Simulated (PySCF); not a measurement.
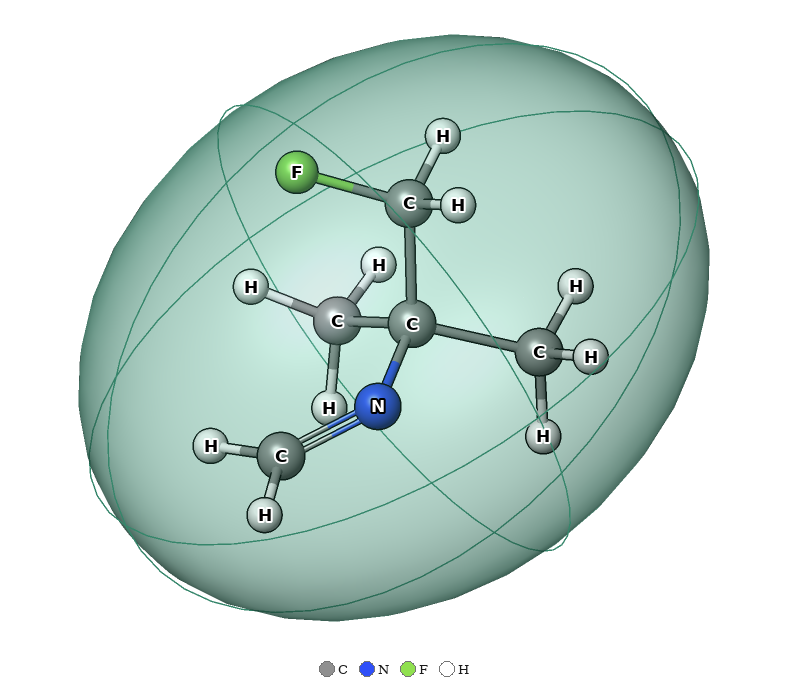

The ellipsoid shows the static dipole polarisability: its half-axes are proportional to the principal values. Computed geometry: GFN2-xTB optimisation. No frequency run is at hand to confirm it as a minimum. Computed with PBE0/def2-SVPD (PySCF 2.14.0).

> How large and how anisotropic is the polarisability?

Principal values 62.9, 66.1, 80.6 bohr³; mean 69.9 bohr³ (10.36 Å³); anisotropy 16.4 bohr³, so the longest axis is 1.28 times the shortest.

Timing: a run of the TDDFT PBE0/def2-SVPD calculation behind this (17 atoms in its input) took 84 s on one thread of AMD EPYC, with a peak memory of 0.93 GiB. The host was shared with other jobs.
